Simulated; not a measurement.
ZrC: single-point calculation

The run: single-point calculation of ZrC (2 atoms in the cell). Method and program: DFT PBEsol, scalar-relativistic, plane waves, PAW, no spin polarisation.

Figures and captions count atoms from 1; the log counts them from 0 in places.

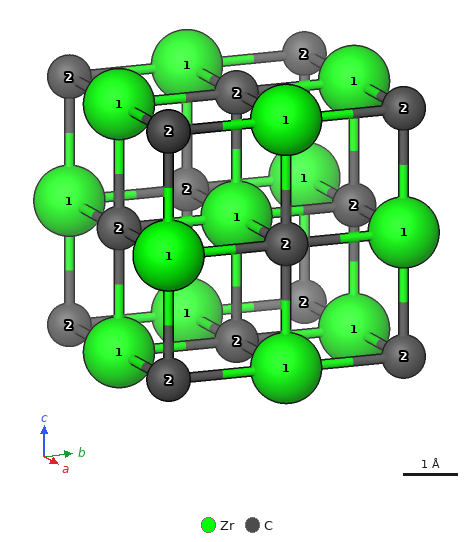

Figure 1. The input geometry (ball-and-stick view of the cell 4 times as large as that of the calculation, set on its symmetry axes, seen slightly off an axis; atoms are numbered from 1 in the order of the input). An atom can appear more than once, as a periodic image. Near neighbours in the periodic cell (some may lie outside the picture): Zr has 6 C at 2.37 Å; C has 6 Zr at 2.37 Å.

**Results in brief**

```json
{"quantity": "outcome", "value": "converged"}
{"quantity": "space group (tolerance 0.01 Å)", "value": "Fm-3m (225)"}
{"quantity": "electrons treated", "value": "16"}
{"quantity": "free energy", "value": "−4377.1298 eV"}
{"quantity": "Fermi energy", "value": "14.348 eV"}
{"quantity": "gap on the k-point mesh", "value": "none (metallic)"}
{"quantity": "pressure", "value": "−10.29 GPa"}
{"quantity": "largest force (length of the vector)", "value": "under 0.001 eV/Å"}
{"quantity": "hardware", "value": "4 threads of Arm Neoverse V1, 24 GiB of memory available, shared host"}
{"quantity": "wall time", "value": "0.59 s (CPU time 1.7 s)"}
{"quantity": "peak memory", "value": "0.31 GiB"}
```

**Remarks**

The cell is under a tension of 10.3 GPa at this level, so it is not at its equilibrium volume.

**Input file**
```yaml
crystal:
  lattice:
    - [0.0, 2.372409967, 2.372409967]
    - [2.372409967, 0.0, 2.372409967]
    - [2.372409967, 2.372409967, 0.0]
  atoms:
    - { symbol: Zr, position: [0.5, 0.5, 0.5] }
    - { symbol: C, position: [0.0, 0.0, 0.0] }
basis:
  ecutwfc: 420
  ecutrho_ratio: 4
kpoints:
  mp_grid: { grid: [12, 12, 12] }
hamiltonian:
  xc: pbesol
scf:
  occupations: { method: gaussian, width: 0.05 }
output:
  forces: true
  stress: true
  eigenvalues: true
```

Launched with:
```bash
dft run input.yaml --threads 4 --pin off --max-ram 8192MiB --backend cpu --events-out ev --progress --plain --runs-dir out
```

**Log**
```
Engine: dft, aarch64-unknown-linux-gnu
Pseudopotentials: kind: paw
Pseudopotential: Zr, paw, valence charge 12, recommended cutoff 420 eV (normal), Zr.paw
Pseudopotential: C, paw, valence charge 4, recommended cutoff 420 eV (normal), C.paw
Functional definition: PBEsol
  exchange = pbesol_x
  correlation = pbesol_c
Crystal: 2 atoms, lattice volume = 26.705 Å³
Basis set: ecut = 420 eV, 531 PW (Γ), exchange–correlation on 48×48×48 points (8 copies of the dense FFT grid, shifted against one another)
Bands: 12, of which v1, the nominal top of the filled ones, is band 8 counted from 1 (7 counted from 0)
Symmetry: 48 space group operations
Space group: Fm-3m (ITA 225), of the structure as read, at distance tolerance 3.0e-5 Å
k-points: 72 of 1728
Non-local potential: Zr, projectors of the file, l = 0: 3, l = 1: 2, l = 2: 2, l = 3: 2
Non-local potential: C, projectors of the file, l = 0: 2, l = 1: 2, l = 2: 1
PAW form: soft (Blöchl's): semilocal exchange-correlation on the pseudo side does not see the compensation charge
PAW frozen core: Zr, regenerated for the run's functional, and the local potential with it (the file was generated under x = pbe(κ = 0.804, μ = 0.2195149727645171), c = pbe(β = 0.06672455060314922))
PAW frozen core: C, regenerated for the run's functional, and the local potential with it (the file was generated under x = pbe(κ = 0.804, μ = 0.2195149727645171), c = pbe(β = 0.06672455060314922))
PAW one-centre angular grid: Zr, 590 points (default); XC on 64 Gauss nodes
PAW one-centre angular grid: C, 110 points (default); XC on 64 Gauss nodes
Initial density: superposition of atomic densities (neutral atoms: chi_scale 0, normalization atom), corrected by the library's trained network
Initial wavefunctions: pseudopotential atomic-orbital guess
Functional: x = pbesol(κ = 0.804, μ = 0.12345679012345678), c = pbesol(β = 0.046)
SCF iter   1: F=—  HF=-4377.135572 eV  |F-HF|=—  |Δ(HF+E_count)|=         —  Δρ=8.37e-3  dr2=2.39e-2  ethr=1.77e-3  ⟨swp⟩=5.0  Hψ=4334  notcnv=0
preconditioner: auto → none  [metal: Δε(μ)=0.017 eV  Ē_g=17.824 eV  σ=0.050 eV  W_gap=0.19  n_scr=8 (ndim 8)  ℏωp=26.9 eV  f_vac=0.000  D(μ)=0.60/eV (n_scr^D=0)  sad-step TF]
SCF iter   2: F=—  HF=-4377.131878 eV  |F-HF|=—  |Δ(HF+E_count)|=   3.69e-3  Δρ=5.19e-3  dr2=9.80e-3  ethr=1.50e-4  ⟨swp⟩=1.0  Hψ=1442  notcnv=0
SCF iter   3: F=—  HF=-4377.129802 eV  |F-HF|=—  |Δ(HF+E_count)|=   2.08e-3  Δρ=6.19e-4  dr2=4.92e-5  ethr=6.13e-5  ⟨swp⟩=2.0  Hψ=1170  notcnv=0
SCF iter   4: F=—  HF=-4377.129785 eV  |F-HF|=—  |Δ(HF+E_count)|=   1.78e-5  Δρ=1.47e-4  dr2=2.64e-6  ethr=3.08e-7  ⟨swp⟩=2.1  Hψ=1399  notcnv=0
iter 5 did not close the SCF: its close was put off for the readings that it lacked (scf_convergence_deferred on its scf_iter line)
SCF iter   5: F=-4377.129785 eV  HF=-4377.129785 eV  |F-HF|=4.84e-8  |Δ(HF+E_count)|=   3.52e-7  Δρ=2.26e-5  dr2=7.58e-8  ethr=1.65e-8  ⟨swp⟩=2.8  Hψ=1474  notcnv=0
SCF iter   6: F=-4377.129785 eV  HF=-4377.129785 eV  |F-HF|=1.01e-10  |Δ(HF+E_count)|=   3.18e-8  Δρ=1.54e-6  dr2=2.95e-10  ethr=4.74e-10  ⟨swp⟩=2.2  Hψ=3112  notcnv=0
SCF 1 converged in 6 iterations: F = -4377.129785 eV  dr2 = 2.95e-10
  greatest PAW one-centre occupation: 0.996 electrons in one spin orbital (limit 2), on the Zr atom at site 0 (counted from 0), in its partial waves of l = 0
SCF converged after 6 iterations
Free energy (F): -4377.129785 eV
Harris-Foulkes:  -4377.129785 eV  (|F-HF|=1.01e-10)
Internal energy: -4377.129093 eV  (E = F + TS)
E sigma→0 (E₀):  -4377.129439 eV
Entropy (-TS):   -0.000692 eV (-0.346 meV/atom)
Fermi energy:    14.348039 eV
--- Per-component energies (eV) ---
  E_band       = -57.823008
  E_kinetic    = 419.852545
  E_local      = -610.033499  (includes V_loc(G=0)·N_el)
  E_nonlocal   = 105.919224
  E_hartree    = 181.929047
  E_xc         = -209.042883
  E_vxc        = -250.835433  (∫ρ·V_xc dr)
  E_paw        = -2994.061575  (= ΣΔE_a)
  E_vpaw       = -86.583639  (= ΣTr[D̂ρ^β])
  E_aug_tail   = 0.000030  (compensation charges beyond the density's cutoff)
  E_ewald      = -1271.878804
  E_core_change = 0.186821  (= ΣΔE_core)
  E_smearing   = -0.000692  (= −TS)
  E_closure    = -0.000000  (closes the sum)
  Σ components = -4377.129785   (vs F -4377.129785, Δ=0.00e0)
--- Forces (eV/Å), atoms counted from 1 ---
  atom   1  Zr     0.00000000    -0.00000000     0.00000000
  atom   2  C     -0.00000000     0.00000000     0.00000000
  max |Σ_I F_I| component: 1.41e-29 eV/Å
--- Stress (GPa, compression-positive) ---
      -10.286802      -0.000000      -0.000000
        0.000000     -10.286802      -0.000000
       -0.000000       0.000000     -10.286802
  P = ⅓ Tr σ = -10.2868 GPa (-102.868 kbar)
--- Band table (eV; the first three rows and the last of 72) ---
  k-point 0: bands = ["-33.8140", "-11.5707", "-11.5707", "-11.5707", "3.0886", "15.2191", "15.2191", "15.2191", "15.3193", "15.3193", "15.3193", "16.9955"]
  k-point 1: bands = ["-33.8080", "-11.6269", "-11.5757", "-11.5757", "3.2408", "14.1638", "14.4229", "14.4229", "15.6146", "15.6146", "16.0182", "17.8125"]
  k-point 2: bands = ["-33.7915", "-11.7775", "-11.5893", "-11.5893", "3.6714", "12.8690", "13.4197", "13.4197", "16.0692", "16.0692", "16.4959", "19.2792"]
  k-point 71: bands = ["-33.6933", "-12.0412", "-12.0412", "-11.8518", "4.9504", "11.6906", "11.9294", "11.9294", "17.4686", "17.4686", "19.7519", "21.0601"]
```

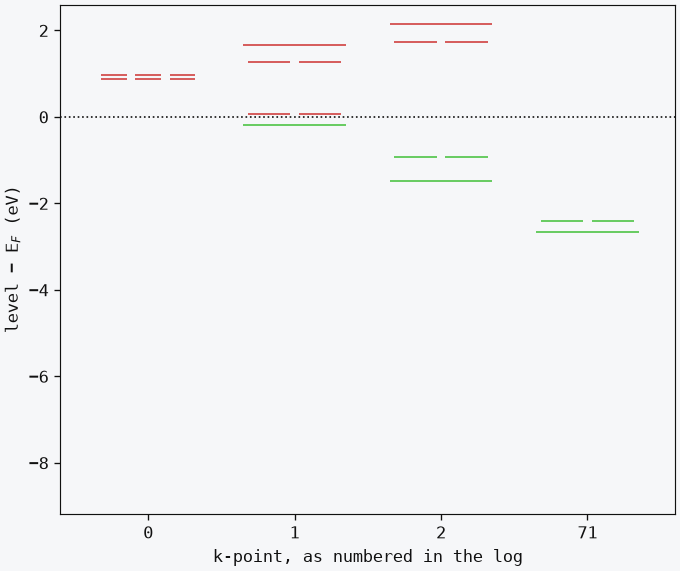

Figure 2. Kohn–Sham levels near the Fermi level (dotted) at the few k-points that the log prints; levels within 0.02 eV of each other stand side by side. The system is metallic on the full mesh.
